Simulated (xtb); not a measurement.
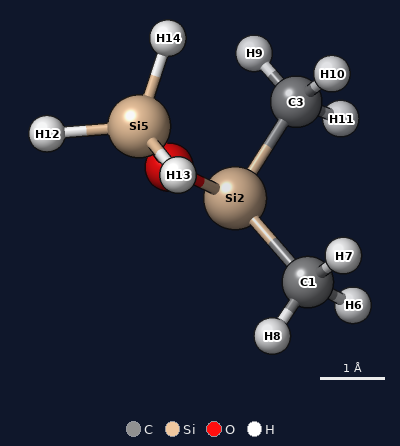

**Figure 1.** The input geometry (ball-and-stick view, seen at a tilt; atoms are numbered from 1 in the order of the input). Bond lengths as drawn: C–H 1.09 Å, C–Si 1.91 Å, H–Si 1.46 Å and O–Si 1.62 to 1.64 Å.

Frequency calculation, with input and output: C₂H₉OSi₂ (part 1 of 2)

System: C₂H₉OSi₂, multiplicity 2, SMILES C[Si](C)O[SiH3].
Method: GFN2-xTB (xtb 6.7.1).

The geometry was optimised with GFN2-xTB.

### Log
```
* xtb version 6.7.1
   ID    Z sym.   atoms
    1    6 C      1, 3
    2   14 Si     2, 5
    3    8 O      4
    4    1 H      6-14

           -------------------------------------------------
          |                Calculation Setup                |
           -------------------------------------------------

          program call               : xtb --uhf 1 --gfn 2 --hess --input xcontrol -P 1 -- input.xyz
          coordinate file            : input.xyz
          omp threads                :                     1

           -------------------------------------------------
          |                 G F N 2 - x T B                 |
           -------------------------------------------------

      * Hamiltonian:
        H0-scaling (s, p, d)           1.850000    2.230000    2.230000
        zeta-weighting                 0.500000
      * Dispersion:
        s8                             2.700000
        a1                             0.520000
        a2                             5.000000
        s9                             5.000000
      * Repulsion:
        kExp                           1.500000    1.000000
        rExp                           1.000000
      * Coulomb:
        alpha                          2.000000
        third order                    shell-resolved
        anisotropic                    true
        a3                             3.000000
        a5                             4.000000
        cn-shift                       1.200000
        cn-exp                         4.000000
        max-rad                        5.000000

          ...................................................
          :                      SETUP                      :
          :.................................................:
          :  # basis functions                  41          :
          :  # atomic orbitals                  39          :
          :  # shells                           21          :
          :  # electrons                        31          :
          :  max. iterations                   250          :
          :  Hamiltonian                  GFN2-xTB          :
          :  restarted?                      false          :
          :  GBSA solvation                  false          :
          :  PC potential                    false          :
          :  electronic temp.          300.0000000     K    :
          :  accuracy                    1.0000000          :
          :  -> integral cutoff          0.2500000E+02      :
          :  -> integral neglect         0.1000000E-07      :
          :  -> SCF convergence          0.1000000E-05 Eh   :
          :  -> wf. convergence          0.1000000E-03 e    :
          :  Broyden damping             0.4000000          :
          :  net charge                          0          :
          :  unpaired electrons                  1          :
          ...................................................

 iter      E             dE          RMSdq      gap      omega  full diag
   1    -16.5402247 -0.165402E+02  0.580E+00    2.70       0.0  T
   2    -16.6093380 -0.691134E-01  0.288E+00    2.25       1.0  T
   3    -16.6118991 -0.256109E-02  0.159E+00    2.90       1.0  T
   4    -16.6128193 -0.920138E-03  0.753E-01    2.80       1.0  T
   5    -16.6125800  0.239290E-03  0.363E-01    2.92       1.0  T
   6    -16.6130289 -0.448884E-03  0.109E-01    2.82       1.0  T
   7    -16.6130312 -0.237462E-05  0.484E-02    2.82       1.0  T
   8    -16.6130326 -0.137041E-05  0.248E-02    2.82       1.1  T
   9    -16.6130340 -0.139740E-05  0.772E-03    2.82       3.5  T
  10    -16.6130341 -0.993303E-07  0.494E-03    2.82       5.4  T
  11    -16.6130341 -0.619571E-08  0.141E-03    2.82      19.0  T
  12    -16.6130341 -0.206182E-08  0.502E-04    2.82      53.3  T
  13    -16.6130341  0.171703E-09  0.540E-04    2.82      49.5  T

   *** convergence criteria satisfied after 13 iterations ***

         #    Occupation            Energy/Eh            Energy/eV
      -------------------------------------------------------------
         1        2.0000           -0.7543687             -20.5274
       ...           ...                  ...                  ...
        10        2.0000           -0.4625090             -12.5855
        11        2.0000           -0.4607409             -12.5374
        12        2.0000           -0.4566151             -12.4251
        13        2.0000           -0.4131448             -11.2422
        14        2.0000           -0.4094733             -11.1423
        15        2.0000           -0.3902401             -10.6190
        16        1.0000           -0.2812286              -7.6526 (HOMO)
        17                         -0.1777260              -4.8362 (LUMO)
        18                         -0.1579214              -4.2973
        19                         -0.1526127              -4.1528
        20                         -0.1205328              -3.2799
        21                         -0.1156295              -3.1464
       ...                                ...                  ...
        39                          0.8872290              24.1427
      -------------------------------------------------------------
                  HL-Gap            0.1035026 Eh            2.8164 eV
             Fermi-level           -0.2826058 Eh           -7.6901 eV

 SCC (total)                   0 d,  0 h,  0 min,  0.018 sec
 SCC setup                      ...        0 min,  0.000 sec (  0.962%)
 Dispersion                     ...        0 min,  0.000 sec (  0.810%)
 classical contributions        ...        0 min,  0.000 sec (  0.205%)
 integral evaluation            ...        0 min,  0.003 sec ( 14.072%)
 iterations                     ...        0 min,  0.009 sec ( 50.357%)
 molecular gradient             ...        0 min,  0.006 sec ( 32.300%)
 printout                       ...        0 min,  0.000 sec (  1.205%)

         :::::::::::::::::::::::::::::::::::::::::::::::::::::
         ::                     SUMMARY                     ::
         :::::::::::::::::::::::::::::::::::::::::::::::::::::
         :: total energy             -16.431279924878 Eh    ::
         :: gradient norm              0.000087018334 Eh/a0 ::
         :: HOMO-LUMO gap              2.816449318441 eV    ::
         ::.................................................::
         :: SCC energy               -16.613008306580 Eh    ::
         :: -> isotropic ES            0.045763879534 Eh    ::
         :: -> anisotropic ES          0.001456909478 Eh    ::
         :: -> anisotropic XC          0.005923023325 Eh    ::
         :: -> dispersion             -0.009347413627 Eh    ::
         :: repulsion energy           0.181728381702 Eh    ::
         :: add. restraining           0.000000000000 Eh    ::
         :: total charge               0.000000000000 e     ::
         :::::::::::::::::::::::::::::::::::::::::::::::::::::

           -------------------------------------------------
          |                Numerical Hessian                |
           -------------------------------------------------
step length          :   0.00500
SCC accuracy         :   0.30000
Hessian scale factor :   1.00000
frozen atoms in %    :   0.00000    0
RMS gradient         :   0.00009
estimated CPU  time      0.02 min

writing file <hessian>.

 projected vibrational frequencies (cm⁻¹)
eigval :       -0.00    -0.00     0.00     0.00     0.00     0.00
eigval :      -16.71    48.81    68.33   106.74   115.49   162.13
eigval :      206.88   235.50   535.53   595.97   611.84   680.86
eigval :      740.08   770.83   785.66   789.77   814.84   816.79
eigval :      842.87   851.46  1056.89  1351.97  1360.72  1475.22
eigval :     1478.75  1483.75  1488.57  2232.29  2250.69  2288.23
eigval :     2984.38  2989.16  3045.13  3047.01  3049.44  3052.71
           -------------------------------------------------
          |                Property Printout                |
           -------------------------------------------------

    * Orbital Energies and Occupations

         #    Occupation            Energy/Eh            Energy/eV
      -------------------------------------------------------------
         1        2.0000           -0.7543679             -20.5274
       ...           ...                  ...                  ...
         4        2.0000           -0.5706281             -15.5276
         5        2.0000           -0.5348898             -14.5551
         6        2.0000           -0.4791333             -13.0379
         7        2.0000           -0.4782441             -13.0137
         8        2.0000           -0.4733804             -12.8813
         9        2.0000           -0.4653449             -12.6627
        10        2.0000           -0.4625094             -12.5855
        11        2.0000           -0.4607413             -12.5374
        12        2.0000           -0.4566150             -12.4251
        13        2.0000           -0.4131431             -11.2422
        14        2.0000           -0.4094720             -11.1423
        15        2.0000           -0.3902401             -10.6190
        16        1.0000           -0.2812266              -7.6526 (HOMO)
        17                         -0.1777205              -4.8360 (LUMO)
        18                         -0.1579168              -4.2971
        19                         -0.1526077              -4.1527
        20                         -0.1205308              -3.2798
        21                         -0.1156274              -3.1464
        22                         -0.0763504              -2.0776
        23                         -0.0412034              -1.1212
        24                         -0.0396256              -1.0783
        25                          0.0711798               1.9369
        26                          0.0825641               2.2467
        27                          0.1763671               4.7992
       ...                                ...                  ...
        39                          0.8872307              24.1428
      -------------------------------------------------------------
                  HL-Gap            0.1035061 Eh            2.8165 eV
             Fermi-level           -0.2826035 Eh           -7.6900 eV

     #   Z          covCN         q      C6AA      α(0)
     1   6 C        3.648    -0.190    24.608     7.127
     2  14 Si       2.572     0.458   177.206    29.209
     3   6 C        3.648    -0.190    24.608     7.127
     4   8 O        1.539    -0.448    21.895     6.312
     5  14 Si       3.580     0.511    98.130    19.045
     6   1 H        0.925     0.025     2.656     2.548
     7   1 H        0.925     0.032     2.562     2.503
     8   1 H        0.925     0.033     2.538     2.491
     9   1 H        0.925     0.033     2.538     2.491
    10   1 H        0.925     0.032     2.562     2.503
    11   1 H        0.925     0.025     2.655     2.548
    12   1 H        0.919    -0.103     5.683     3.728
    13   1 H        0.918    -0.109     5.896     3.798
    14   1 H        0.918    -0.109     5.895     3.797

 Mol. C6AA /au·bohr⁶  :       2913.739722
 Mol. C8AA /au·bohr⁸  :     105616.689283
 Mol. α(0) /au        :         95.228517

Wiberg/Mayer (AO) data.
largest (>0.10) Wiberg bond orders for each atom

 ---------------------------------------------------------------------------
     #   Z sym  total        # sym  WBO       # sym  WBO       # sym  WBO
 ---------------------------------------------------------------------------
     1   6 C    3.979 --     6 H    0.997     8 H    0.990     7 H    0.982
                             2 Si   0.892
     2  14 Si   2.960 --     4 O    1.062     3 C    0.892     1 C    0.892
     3   6 C    3.979 --    11 H    0.997     9 H    0.990    10 H    0.982
                             2 Si   0.892
     4   8 O    2.344 --     5 Si   1.122     2 Si   1.062
     5  14 Si   3.865 --     4 O    1.122    12 H    0.891    14 H    0.889
                            13 H    0.889
     6   1 H    0.999 --     1 C    0.997
     7   1 H    0.999 --     1 C    0.982
Molecule has no symmetry elements
It seems to be the C1 point group
     8   1 H    0.999 --     1 C    0.990
     9   1 H    0.999 --     3 C    0.990
    10   1 H    0.999 --     3 C    0.982
    11   1 H    0.999 --     3 C    0.997
    12   1 H    0.989 --     5 Si   0.891
    13   1 H    0.988 --     5 Si   0.889
    14   1 H    0.988 --     5 Si   0.889
 ---------------------------------------------------------------------------

Topologies differ in total number of bonds
Writing topology from bond orders to xtbtopo.mol
```

The xtb run behind this (14 atoms in its input) took 1.3 s of wall time on one thread of Intel Xeon at 2.7 GHz. The command was `xtb --uhf 1 --gfn 2 --hess --input xcontrol -P 1 -- input.xyz | tee out.txt`. The host was shared with other jobs.
